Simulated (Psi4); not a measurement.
**Run report: SiHF, frequency calculation**

- system: SiHF
- method: M06-2X/6-31G*, RKS (Psi4 1.11)

The geometry was optimised with M06-2X/6-31G*.

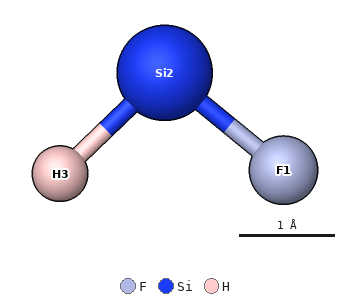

*The input geometry (ball-and-stick view, seen on its broad side; atoms are numbered from 1 in the order of the input).*

Results in brief

| quantity | value |
| --- | --- |
| outcome | converged |
| total energy | −389.844806 hartree |
| basis functions | 36 |
| HOMO | −7.85 eV |
| LUMO | −1.54 eV |
| dipole moment | 0.98 D |
| hardware | 1 thread of AMD EPYC (Zen 5), 32 GiB of memory available, shared host |
| wall time | 29 s |
| peak memory | 0.57 GiB |

Input file (fhsi_ase.py)
```python
import numpy as np
from ase.calculators.psi4 import Psi4
from ase import Atoms
from ase.vibrations import Vibrations

a = Atoms(['F', 'Si', 'H'], positions=[
    [-1.094607, 0.028046, -0.604340],
    [0.189668, 0.626753, 0.175097],
    [0.895859, -0.713862, 0.417748],
])
calc = Psi4(atoms=a, method='m06-2x', basis='6-31G*', memory='1600MB', num_threads=1, charge=0, multiplicity=1, label='calc')
a.calc = calc

vib = Vibrations(a, delta=0.005)
vib.run()
vib.summary()
```

Run as:
```bash
python fhsi_ase.py
```

What the program printed
```
gradient() will perform analytic gradient computation.

   => Loading Basis Set <=

    Name: 6-31G*
    Role: ORBITAL
    Keyword: BASIS

         ---------------------------------------------------------
                                   SCF
                              RKS Reference
                        1 Threads,   1525 MiB Core
         ---------------------------------------------------------

  ==> Geometry <==

    Molecular point group: c1
    Full point group: C1

    Geometry (in Angstrom), charge = 0, multiplicity = 1:

       Center              X                  Y                   Z               Mass
    ------------   -----------------  -----------------  -----------------  -----------------
         F           -0.790613059930    -0.333497628302    -0.476029073386    18.998403162730
         SI           0.493661940070     0.265209371698     0.303407926614    27.976926534650
         H            1.199852940070    -1.075405628302     0.551058926614     1.007825032230

  Running in c1 symmetry.

  Rotational constants: A =      7.53966  B =      0.55560  C =      0.51747 [cm^-1]
  Rotational constants: A = 226033.22095  B =  16656.44344  C =  15513.26700 [MHz]
  Nuclear repulsion =   48.073253098433490

  Charge       = 0
  Multiplicity = 1
  Electrons    = 24
  Nalpha       = 12
  Nbeta        = 12

  ==> Algorithm <==

  SCF Algorithm Type is DF.
  DIIS enabled.
  MOM disabled.
  Fractional occupation disabled.
  Guess Type is SAD.
  Energy threshold   = 1.00e-08
  Density threshold  = 1.00e-08
  Integral threshold = 1.00e-12

  ==> Primary Basis <==

  Basis Set: 6-31G*
    Blend: 6-31G*
    Number of shells: 16
    Number of basis functions: 36
    Number of Cartesian functions: 36
    Spherical Harmonics?: false
    Max angular momentum: 2

  ==> DFT Potential <==

   => LibXC <=

    Version 7.1.2

   => Composite Functional: M06-2X <=

    Deriv               =              1
    GGA                 =           TRUE
    Meta                =           TRUE

    Exchange Hybrid     =           TRUE
    MP2 Hybrid          =          FALSE

   => Exchange Functionals <=

    1.0000   XC_HYB_MGGA_X_M06_2X

   => Exact (HF) Exchange <=

    0.5400               HF

   => Correlation Functionals <=

    1.0000   XC_MGGA_C_M06_2X

   => LibXC Density Thresholds  <==

    XC_MGGA_C_M06_2X:  1.00E-12
    XC_HYB_MGGA_X_M06_2X:  1.00E-15

   => Molecular Quadrature <=

    Radial Scheme          =       TREUTLER
    Pruning Scheme         =           NONE
    Nuclear Scheme         =       TREUTLER

    Blocking Scheme        =         OCTREE
    BS radius alpha        =              1
    Pruning alpha          =              1
    Radial Points          =             75
    Spherical Points       =            302
    Total Points           =          65397
    Total Blocks           =            558
    Max Points             =            255
    Max Functions          =             36
    Weights Tolerance      =       1.00E-15

   => Loading Basis Set <=

    Name: (6-31G* AUX)
    Role: JKFIT
    Keyword: DF_BASIS_SCF

  ==> Integral Setup <==

  DFHelper Memory: AOs need 0.003 GiB; user supplied 0.961 GiB.
  SCF_SUBTYPE=INCORE selected. In-core MEM_DF algorithm will be used.
  Using in-core AOs.

  ==> MemDFJK: Density-Fitted J/K Matrices <==

    J tasked:                   Yes
    K tasked:                   Yes
    wK tasked:                   No
    Memory [MiB]:               984
    Algorithm:                 Core
    Schwarz Cutoff:           1E-12
    Mask sparsity (%):       0.1543
    Fitting Condition:        1E-10

   => Auxiliary Basis Set <=

  Basis Set: (6-31G* AUX)
    Blend: CC-PVDZ-JKFIT
    Number of shells: 69
    Number of basis functions: 236
    Number of Cartesian functions: 236
    Spherical Harmonics?: false
    Max angular momentum: 3

  Cached 100.0% of DFT collocation blocks in 0.156 [GiB].

  Minimum eigenvalue in the overlap matrix is 7.9740353960E-03.
  Reciprocal condition number of the overlap matrix is 1.6718604105E-03.
    Using symmetric orthogonalization.

  ==> Pre-Iterations <==

  SCF Guess: Superposition of Atomic Densities via on-the-fly atomic UHF (no occupation information).

   -------------------------
    Irrep   Nso     Nmo
   -------------------------
     A         36      36
   -------------------------
    Total      36      36
   -------------------------

  ==> Iterations <==

                           Total Energy        Delta E     RMS |[F,P]|

   @DF-RKS iter SAD:  -389.27405542354199   -3.89274e+02   0.00000e+00
   @DF-RKS iter   1:  -389.81513805426380   -5.41083e-01   8.16839e-03 ADIIS/DIIS
   @DF-RKS iter   2:  -389.80665334148409    8.48471e-03   9.84823e-03 ADIIS/DIIS
   @DF-RKS iter   3:  -389.84471153331123   -3.80582e-02   3.60483e-04 ADIIS/DIIS
   @DF-RKS iter   4:  -389.84480092229086   -8.93890e-05   8.34852e-05 DIIS
   @DF-RKS iter   5:  -389.84480559095181   -4.66866e-06   9.89557e-06 DIIS
   @DF-RKS iter   6:  -389.84480569185860   -1.00907e-07   1.86300e-06 DIIS
   @DF-RKS iter   7:  -389.84480569682921   -4.97062e-09   3.59521e-07 DIIS
   @DF-RKS iter   8:  -389.84480569702578   -1.96565e-10   6.46681e-08 DIIS
   @DF-RKS iter   9:  -389.84480569703106   -5.28644e-12   1.82920e-08 DIIS
   @DF-RKS iter  10:  -389.84480569703192   -8.52651e-13   2.94546e-09 DIIS
  Energy and wave function converged.

  ==> Post-Iterations <==

   Electrons on quadrature grid:
      Ntotal   =   24.0000007723 ; deviation = 7.723e-07

    Orbital Energies [Eh]
    ---------------------

    Doubly Occupied:

       1A    -67.067856     2A    -25.244892     3A     -5.598652
       4A     -3.907908     5A     -3.904850     6A     -3.901595
       7A     -1.316400     8A     -0.621843     9A     -0.529533
      10A     -0.518468    11A     -0.466621    12A     -0.288355

    Virtual:

      13A     -0.056792    14A      0.042947    15A      0.135094
      16A      0.206984    17A      0.276176    18A      0.278370
      19A      0.372934    20A      0.611906    21A      0.642906
      22A      0.645018    23A      0.691780    24A      0.861378
      25A      1.099765    26A      1.322317    27A      1.355327
      28A      1.371567    29A      1.630005    30A      1.902483
      31A      1.909141    32A      2.056196    33A      2.071983
      34A      2.819534    35A      2.925974    36A      4.004935

    Final Occupation by Irrep:
              A
    DOCC [    12 ]
    NA   [    12 ]
    NB   [    12 ]

  @DF-RKS Final Energy:  -389.84480569703192

   => Energetics <=

    Nuclear Repulsion Energy =             48.0732530984334900
    One-Electron Energy =                -636.7697375103018658
    Two-Electron Energy =                 213.9245496795639383
    DFT Exchange-Correlation Energy =     -15.0728709647274766
    Empirical Dispersion Energy =           0.0000000000000000
    VV10 Nonlocal Energy =                  0.0000000000000000
    Total Energy =                       -389.8448056970319158

Computation Completed

Properties will be evaluated at   0.000000,   0.000000,   0.000000 [a0]

Properties computed using the SCF density matrix

 Multipole Moments:

 ------------------------------------------------------------------------------------
     Multipole            Electronic (a.u.)      Nuclear  (a.u.)        Total (a.u.)
 ------------------------------------------------------------------------------------

 L = 1.  Multiply by 2.5417464519 to convert [e a0] to [Debye]
 Dipole X            :         -1.5514148            1.8814162            0.3300014
 Dipole Y            :          0.7391419           -0.6877716            0.0513703
 Dipole Z            :         -0.7831028            0.9722797            0.1891768
 Magnitude           :                                                    0.3838329

 ------------------------------------------------------------------------------------

	total time  =          1 seconds =       0.02 minutes

         ------------------------------------------------------------
                                   SCF GRAD
         ------------------------------------------------------------

  ==> Geometry <==

    Molecular point group: c1
    Full point group: C1

    Geometry (in Angstrom), charge = 0, multiplicity = 1:

       Center              X                  Y                   Z               Mass
    ------------   -----------------  -----------------  -----------------  -----------------
         F           -0.790613059930    -0.333497628302    -0.476029073386    18.998403162730
         SI           0.493661940070     0.265209371698     0.303407926614    27.976926534650
         H            1.199852940070    -1.075405628302     0.551058926614     1.007825032230

  Nuclear repulsion =   48.073253098433490

  ==> Basis Set <==

  Basis Set: 6-31G*
    Blend: 6-31G*
    Number of shells: 16
    Number of basis functions: 36
    Number of Cartesian functions: 36
    Spherical Harmonics?: false
    Max angular momentum: 2

  ==> DFJKGrad: Density-Fitted SCF Gradients <==

    Gradient:                    1
    J tasked:                  Yes
    K tasked:                  Yes
    wK tasked:                  No
    Integrals threads:           1
    Memory [MiB]:             1144
    Schwarz Cutoff:          1E-12
    Fitting Condition:       1E-10

   => Auxiliary Basis Set <=

  Basis Set: (6-31G* AUX)
    Blend: CC-PVDZ-JKFIT
    Number of shells: 69
    Number of basis functions: 236
    Number of Cartesian functions: 236
    Spherical Harmonics?: false
    Max angular momentum: 3

  ==> DFT Potential <==

   => LibXC <=

    Version 7.1.2

   => Composite Functional: M06-2X <=

    Deriv               =              1
    GGA                 =           TRUE
    Meta                =           TRUE

    Exchange Hybrid     =           TRUE
    MP2 Hybrid          =          FALSE

   => Exchange Functionals <=

    1.0000   XC_HYB_MGGA_X_M06_2X

   => Exact (HF) Exchange <=

    0.5400               HF

   => Correlation Functionals <=

    1.0000   XC_MGGA_C_M06_2X

   => LibXC Density Thresholds  <==

    XC_MGGA_C_M06_2X:  1.00E-12
    XC_HYB_MGGA_X_M06_2X:  1.00E-15

   => Molecular Quadrature <=

    Radial Scheme          =       TREUTLER
    Pruning Scheme         =           NONE
    Nuclear Scheme         =       TREUTLER

    Blocking Scheme        =         OCTREE
    BS radius alpha        =              1
    Pruning alpha          =              1
    Radial Points          =             75
    Spherical Points       =            302
    Total Points           =          65397
    Total Blocks           =            558
    Max Points             =            255
    Max Functions          =             36
    Weights Tolerance      =       1.00E-15

  -Total Gradient:
     Atom            X                  Y                   Z
    ------   -----------------  -----------------  -----------------
       1       -0.000075916415    -0.000029085421    -0.000045391022
       2       -0.000126873936    -0.000103645482    -0.000081822724
       3        0.000122829708    -0.000258189711     0.000040364205

	total time  =          0 seconds =       0.00 minutes
```

Standard output
```
---------------------
  #    meV     cm^-1
---------------------
  0    1.1i      9.2i
  1    1.1i      8.6i
  2    0.9i      7.5i
  3    0.2i      1.3i
  4    1.0       7.7
  5    3.4      27.8
  6  108.9     878.6
  7  112.5     907.6
  8  253.7    2045.9
---------------------
Zero-point energy: 0.240 eV
```

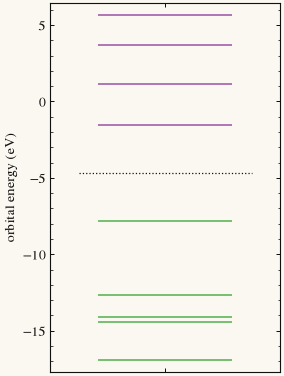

*Orbital energies near the frontier; the dotted line parts filled from empty levels, and levels within 0.02 eV of each other stand side by side.*

Highest filled −7.85 eV, lowest empty −1.54 eV, 6.31 eV apart.
